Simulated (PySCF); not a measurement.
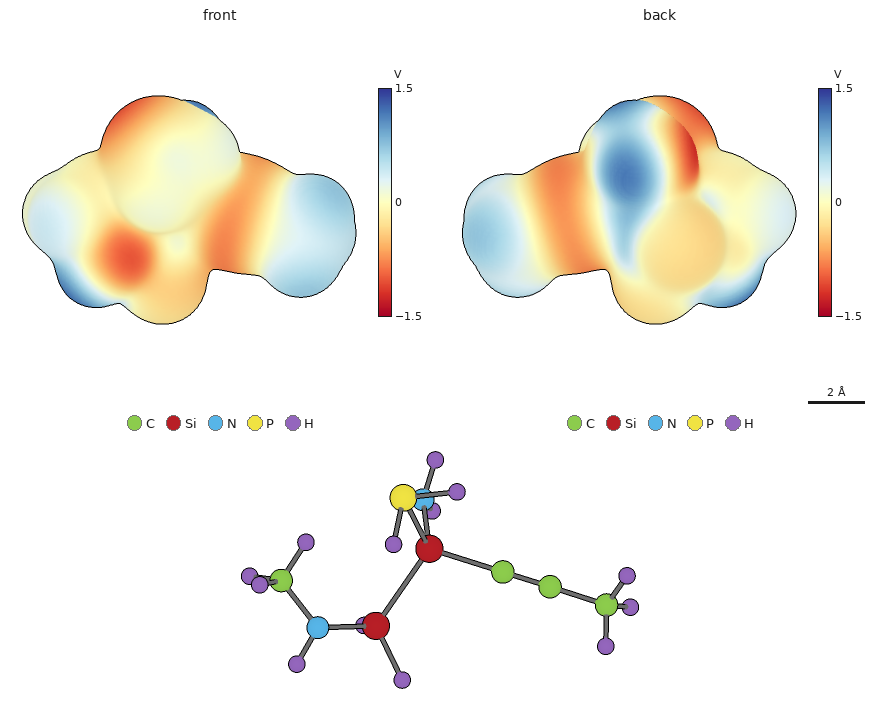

The picture shows: C$_{4}$H$_{13}$N$_{2}$PSi$_{2}$. The electrostatic potential painted on the density surface at 0.001 e/bohr³, seen from the front and from behind; the colour scale runs from red (negative) to blue (positive). The bare structure is drawn below in the same view.

Geometry: GFN2-xTB.

All numbers below come from PBE0/pcSseg-1, SCF density, gas phase, non-relativistic (PySCF).

```xyz
22

C    -4.3182    0.5627   -0.8598
C    -2.9791    0.3777   -0.3451
C    -1.8619    0.2054    0.0778
Si   -0.1154    0.0264    0.7083
N    -0.0216   -0.7459    2.2571
P     0.6359    2.1095    1.2056
Si    1.0967   -1.2345   -0.8081
N     2.5436   -0.3917   -1.2006
C     3.4507    0.1554   -0.2196
H    -4.7547    1.4745   -0.4523
H    -4.9448   -0.2846   -0.5819
H    -4.2889    0.6400   -1.9466
H    -0.3008   -1.7093    2.3421
H    -0.2879   -0.2361    3.0849
H    -0.6106    2.7049    1.1527
H     0.9003    2.4304   -0.1124
H     0.4632   -1.3996   -2.1201
H     1.2938   -2.6027   -0.2790
H     3.0343   -0.6739   -2.0363
H     4.1590   -0.5887    0.1624
H     2.8766    0.5413    0.6234
H     4.0195    0.9809   -0.6534
```

Where is the surface potential most negative and most positive?

Answer. The most negative region (about −1.2 V, or −28 kcal/mol for a unit charge) lies over N5, the most positive (about +1.2 V, or +28 kcal/mol for a unit charge) over H13, H14 and H19. N5 is a likely acceptor of a hydrogen bond.

What dipole moment does the calculation give?

Answer. Its dipole moment is 1.51 D.

The PBE0/pcSseg-1 NMR shielding run behind this (22 atoms in its input) took 2.3 min of wall time on one thread of Arm Neoverse N1, with a peak memory of 1.1 GiB. The host was shared with other jobs, which can slow a run.
